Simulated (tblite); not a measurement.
# Si$_{2}$PH$_{6}$O$_{3}$: geometry relaxation

The run: geometry relaxation of Si$_{2}$PH$_{6}$O$_{3}$, multiplicity 2, SMILES O=[P](O[SiH3])O[SiH3]. Method and program: GFN2-xTB geometry optimisation, gas phase (tblite 0.8.0).

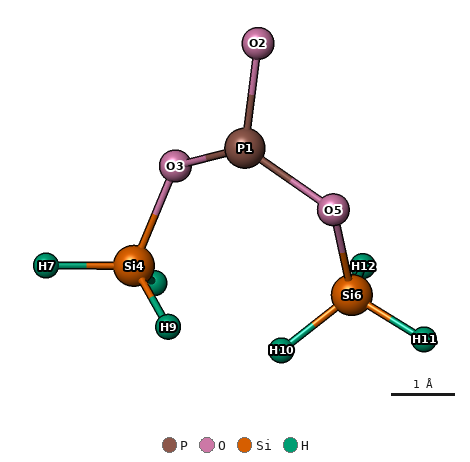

Figure 1. The starting structure (ball-and-stick view, seen at a tilt; atoms are numbered from 1 in the order of the input). Bond lengths as drawn: H–Si 1.40 to 1.44 Å, O–P 1.72 to 1.75 Å and O–Si 1.77 to 1.78 Å.

**Results in brief**

| quantity | value |
| --- | --- |
| outcome | converged |
| total energy | −582.5052 eV |
| hardware | 1 CPU thread, shared host |
| wall time | 3.7 s |
| peak memory | 0.18 GiB |

**Input file**
```
{"job": {"kind": "relax", "xc": "GFN2-xTB", "basis": "xTB"}, "charge": 0, "multiplicity": 2}
P     -0.201562     1.634791     1.740471
O     -1.618693     2.464858     2.344051
O     -0.203585    -0.074446     1.945116
Si     1.232418    -1.109750     1.754698
O      0.473406     2.240903     0.272925
Si     1.292632     1.245681    -0.938384
H      1.524821    -1.761240     2.976989
H      0.952422    -2.073696     0.755995
H      2.335984    -0.324770     1.383541
H      2.316392     0.472239    -0.295687
H      1.897260     2.077619    -1.918252
H      0.368468     0.374650    -1.550892
```

The first line tells a small driver script what to run in tblite; the rest is the geometry in Å.

Launch command:
```bash
OMP_NUM_THREADS=1 python <driver script> task.json out
```

**Output**
```
step      E/eV     max force
  0    -579.32782    7.288
  1    -580.71201    5.385
  2    -580.84701   11.890
  3    -581.40588    2.386
  4    -581.60824    1.813
  5    -581.93494    1.185
  6    -581.98611    0.645
  7    -582.06775    0.804
  8    -582.13405    0.942
  9    -582.20887    0.743
 10    -582.27834    0.597
 11    -582.30303    0.398
 12    -582.32072    0.402
 13    -582.33450    0.364
 14    -582.35113    0.433
 15    -582.37322    0.466
 16    -582.39837    0.405
 17    -582.42133    0.465
 18    -582.43494    0.314
 19    -582.44052    0.203
 20    -582.44356    0.162
 21    -582.44697    0.227
 22    -582.45200    0.308
 23    -582.45709    0.264
 24    -582.46078    0.131
 25    -582.46338    0.130
 26    -582.46588    0.165
 27    -582.46859    0.216
 28    -582.47114    0.176
 29    -582.47304    0.098
 30    -582.47436    0.086
 31    -582.47552    0.102
 32    -582.47666    0.103
 33    -582.47766    0.089
 34    -582.47841    0.064
 35    -582.47890    0.063
 36    -582.47921    0.050
 37    -582.47944    0.038
 38    -582.47967    0.045
 39    -582.48001    0.075
 40    -582.48053    0.105
 41    -582.48111    0.093
 42    -582.48151    0.043
 43    -582.48172    0.037
 44    -582.48192    0.049
 45    -582.48223    0.081
 46    -582.48282    0.104
 47    -582.48371    0.099
 48    -582.48473    0.101
 49    -582.48577    0.093
 50    -582.48686    0.098
 51    -582.48821    0.119
 52    -582.49004    0.116
 53    -582.49167    0.084
 54    -582.49251    0.053
 55    -582.49258    0.066
 56    -582.49288    0.060
 57    -582.49302    0.039
 58    -582.49330    0.029
 59    -582.49363    0.048
 60    -582.49389    0.045
 61    -582.49410    0.042
 62    -582.49430    0.045
 63    -582.49456    0.044
 64    -582.49485    0.053
 65    -582.49515    0.048
 66    -582.49548    0.042
 67    -582.49596    0.061
 68    -582.49659    0.091
 69    -582.49749    0.158
 70    -582.49848    0.152
 71    -582.49939    0.079
 72    -582.49971    0.034
 73    -582.49989    0.036
 74    -582.50002    0.044
 75    -582.50027    0.052
 76    -582.50056    0.047
 77    -582.50083    0.030
 78    -582.50095    0.019
 79    -582.50101    0.022
 80    -582.50107    0.026
 81    -582.50117    0.028
 82    -582.50132    0.032
 83    -582.50149    0.027
 84    -582.50160    0.024
 85    -582.50166    0.026
 86    -582.50171    0.025
 87    -582.50178    0.024
 88    -582.50190    0.032
 89    -582.50207    0.036
 90    -582.50228    0.043
 91    -582.50251    0.053
 92    -582.50276    0.064
 93    -582.50302    0.061
 94    -582.50323    0.047
 95    -582.50339    0.032
 96    -582.50354    0.027
 97    -582.50364    0.018
 98    -582.50371    0.021
 99    -582.50375    0.018
100    -582.50379    0.014
101    -582.50383    0.011
102    -582.50385    0.010
103    -582.50387    0.010
104    -582.50388    0.012
105    -582.50390    0.013
106    -582.50392    0.014
107    -582.50395    0.014
108    -582.50397    0.016
109    -582.50400    0.025
110    -582.50405    0.036
111    -582.50415    0.043
112    -582.50431    0.044
113    -582.50455    0.035
114    -582.50473    0.027
115    -582.50482    0.030
116    -582.50490    0.021
117    -582.50496    0.023
118    -582.50501    0.018
119    -582.50506    0.017
120    -582.50510    0.015
121    -582.50515    0.013
122    -582.50519    0.015
123    -582.50521    0.013
124    -582.50521    0.007
```

**Trajectory as extended XYZ (Å, eV, eV/Å), 9 of the 26 frames kept, from step=0 to step=124**
```
12
Properties=species:S:1:pos:R:3:forces:R:3 step=0 energy=-579.32782
P    -0.2016    1.6348    1.7405   -3.5280   3.0620   2.9110
O    -1.6187    2.4649    2.3441    5.3790  -3.7610  -3.1670
O    -0.2036   -0.0744    1.9451    1.4880   0.9890  -1.3870
Si    1.2324   -1.1097    1.7547   -2.1970   0.9510   0.6250
O     0.4734    2.2409    0.2729   -0.4450  -2.8110   0.0030
Si    1.2926    1.2457   -0.9384   -0.6440   1.4260   1.3900
H     1.5248   -1.7612    2.9770   -0.1390  -0.2420   0.9910
H     0.9524   -2.0737    0.7560   -0.4880  -0.5000  -0.7860
H     2.3360   -0.3248    1.3835    0.9690   0.6570   0.0900
H     2.3164    0.4722   -0.2957    0.4130   0.0460  -0.0220
H     1.8973    2.0776   -1.9183    0.1400   0.8340  -0.2930
H     0.3685    0.3746   -1.5509   -0.9470  -0.6490  -0.3540
12
Properties=species:S:1:pos:R:3:forces:R:3 step=15 energy=-582.37322
P    -0.0390    1.6567    1.7801    0.0620  -0.0870  -0.0650
O    -1.3808    2.1573    2.0486   -0.0440   0.0500  -0.0530
O     0.0265    0.0411    1.8836    0.2050   0.0420   0.0280
Si    1.2198   -1.0944    1.8364    0.0680  -0.1040   0.0200
O     0.4418    1.9415    0.2616   -0.0210  -0.0600   0.0860
Si    1.2442    1.2445   -0.9895    0.0690   0.0230  -0.0800
H     1.2305   -1.7019    3.1789   -0.0780   0.1150  -0.2790
H     0.7583   -1.9602    0.7273    0.1920   0.2100   0.3070
H     2.5120   -0.4057    1.5842   -0.3080  -0.3180   0.1450
H     2.4307    0.5408   -0.4606   -0.2110   0.1070  -0.2360
H     1.6620    2.4111   -1.7717   -0.1700  -0.1140   0.0930
H     0.2640    0.3362   -1.6083    0.2350   0.1360   0.0340
12
Properties=species:S:1:pos:R:3:forces:R:3 step=30 energy=-582.47436
P    -0.0025    1.6907    1.7669    0.0340   0.0310   0.0190
O    -1.3825    2.1217    1.9680    0.0380  -0.0480   0.0040
O     0.1893    0.1092    2.0147   -0.0770  -0.0330   0.0010
Si    1.2223   -1.1619    1.9566    0.0290   0.0450  -0.0010
O     0.4778    1.8830    0.2458   -0.0580   0.0250  -0.0580
Si    1.2293    1.3191   -1.0939    0.0110  -0.0410   0.0130
H     1.0169   -1.7704    3.2621   -0.0120  -0.0540   0.0010
H     0.8127   -1.9533    0.7983   -0.0340   0.0230   0.0340
H     2.5811   -0.6530    1.7821    0.0460  -0.0110   0.0210
H     2.4639    0.6416   -0.6869   -0.0180   0.0400  -0.0300
H     1.4474    2.5692   -1.8097    0.0040  -0.0430  -0.0230
H     0.3144    0.3709   -1.7334    0.0390   0.0650   0.0190
12
Properties=species:S:1:pos:R:3:forces:R:3 step=45 energy=-582.48223
P     0.0184    1.6962    1.7548    0.0190  -0.0710  -0.0350
O    -1.3580    2.1097    2.0037    0.0000   0.0390   0.0170
O     0.2223    0.1183    2.0269    0.0140   0.0180   0.0210
Si    1.2269   -1.1759    1.9902   -0.0130   0.0400  -0.0040
O     0.4246    1.8578    0.2045   -0.0190   0.0060  -0.0020
Si    1.2247    1.3402   -1.1264   -0.0160  -0.0200   0.0200
H     0.9710   -1.8155    3.2735   -0.0210  -0.0080  -0.0030
H     0.7962   -1.9315    0.8169    0.0330  -0.0070   0.0040
H     2.6076   -0.7056    1.8770   -0.0030  -0.0110  -0.0210
H     2.4805    0.7050   -0.7265    0.0030   0.0000   0.0240
H     1.4250    2.5856   -1.8525   -0.0080   0.0160  -0.0040
H     0.3308    0.3825   -1.7717    0.0110  -0.0030  -0.0160
12
Properties=species:S:1:pos:R:3:forces:R:3 step=60 energy=-582.49389
P     0.0702    1.7087    1.7140   -0.0080   0.0370  -0.0250
O    -1.2433    2.1902    2.1266    0.0240  -0.0200  -0.0110
O     0.2767    0.1485    2.0647   -0.0040  -0.0020   0.0100
Si    1.2273   -1.1838    2.0062   -0.0110  -0.0210   0.0220
O     0.2444    1.7426    0.1094    0.0110  -0.0250   0.0200
Si    1.1995    1.3414   -1.1611   -0.0220   0.0130   0.0070
H     0.8513   -1.8478    3.2478    0.0110  -0.0080  -0.0210
H     0.8645   -1.9100    0.7906   -0.0010   0.0360  -0.0030
H     2.6299   -0.7685    1.9759   -0.0110   0.0130  -0.0020
H     2.4623    0.7956   -0.6634    0.0080  -0.0080  -0.0030
H     1.3689    2.6092   -1.8599   -0.0010  -0.0110   0.0120
H     0.4182    0.3406   -1.8802    0.0040  -0.0060  -0.0060
12
Properties=species:S:1:pos:R:3:forces:R:3 step=80 energy=-582.50107
P     0.0895    1.7126    1.7131   -0.0090   0.0020  -0.0140
O    -1.2091    2.2372    2.1185   -0.0010  -0.0100   0.0080
O     0.3015    0.1893    2.2032    0.0090   0.0180  -0.0040
Si    1.2236   -1.1521    2.0087    0.0020   0.0010  -0.0030
O     0.2065    1.5831    0.1072    0.0070   0.0090   0.0040
Si    1.1933    1.3078   -1.1705   -0.0030  -0.0200   0.0150
H     0.8126   -1.9148    3.1787   -0.0040   0.0020  -0.0100
H     0.8717   -1.7551    0.7246    0.0070   0.0030  -0.0010
H     2.6293   -0.7466    2.0260   -0.0010  -0.0050   0.0070
H     2.4740    0.7850   -0.6913   -0.0020   0.0050  -0.0010
H     1.3286    2.6090   -1.8148    0.0020  -0.0130   0.0050
H     0.4484    0.3116   -1.9327   -0.0070   0.0080  -0.0060
12
Properties=species:S:1:pos:R:3:forces:R:3 step=95 energy=-582.50339
P     0.0763    1.7356    1.7136    0.0220  -0.0170  -0.0010
O    -1.2375    2.2144    2.1269    0.0040  -0.0050  -0.0130
O     0.3518    0.2285    2.2229    0.0090   0.0080  -0.0090
Si    1.2435   -1.1273    1.9936   -0.0180   0.0160  -0.0040
O     0.1880    1.5895    0.1081   -0.0020  -0.0030   0.0210
Si    1.1827    1.2792   -1.1557   -0.0200   0.0120   0.0030
H     0.7712   -1.9224    3.1169    0.0010  -0.0110   0.0090
H     0.9161   -1.6719    0.6778    0.0030  -0.0100  -0.0160
H     2.6584   -0.7642    2.0632    0.0000   0.0130   0.0140
H     2.4477    0.7283   -0.6702    0.0120  -0.0020   0.0190
H     1.3533    2.5730   -1.8036    0.0130   0.0170  -0.0100
H     0.4185    0.3041   -1.9230   -0.0230  -0.0180  -0.0120
12
Properties=species:S:1:pos:R:3:forces:R:3 step=110 energy=-582.50405
P     0.0775    1.7387    1.7136   -0.0050  -0.0070  -0.0030
O    -1.2367    2.2144    2.1292    0.0030   0.0040   0.0070
O     0.3527    0.2289    2.2146    0.0020   0.0060  -0.0110
Si    1.2494   -1.1235    1.9890   -0.0290  -0.0210  -0.0010
O     0.1836    1.6033    0.1073    0.0120  -0.0060   0.0070
Si    1.1759    1.2742   -1.1539    0.0050   0.0040   0.0000
H     0.7672   -1.9323    3.0998    0.0030   0.0090  -0.0030
H     0.9394   -1.6661    0.6666    0.0110   0.0070   0.0020
H     2.6603   -0.7533    2.0838    0.0130   0.0100   0.0050
H     2.4331    0.7141   -0.6527   -0.0170  -0.0020  -0.0110
H     1.3726    2.5618   -1.8097   -0.0030  -0.0050   0.0060
H     0.3951    0.3066   -1.9170    0.0080   0.0020   0.0020
12
Properties=species:S:1:pos:R:3:forces:R:3 step=124 energy=-582.50521
P     0.0972    1.7344    1.7125    0.0010  -0.0050   0.0050
O    -1.2021    2.2376    2.1418   -0.0030   0.0010   0.0020
O     0.3417    0.2156    2.2033    0.0030  -0.0010  -0.0020
Si    1.2609   -1.1265    2.0084    0.0040   0.0030  -0.0010
O     0.1863    1.5993    0.1058   -0.0030   0.0000   0.0000
Si    1.1528    1.2736   -1.1752    0.0010   0.0010   0.0010
H     0.7040   -1.9640    3.0604   -0.0020  -0.0010   0.0030
H     1.0594   -1.6373    0.6532   -0.0050   0.0000  -0.0030
H     2.6578   -0.7458    2.2155   -0.0010   0.0030   0.0030
H     2.4049    0.6804   -0.7028    0.0020  -0.0010  -0.0020
H     1.3626    2.5683   -1.8118    0.0020   0.0000  -0.0030
H     0.3443    0.3313   -1.9406    0.0000   0.0000  -0.0020
```

Hardware: one thread of Arm Neoverse V1. The machine was shared with other jobs.
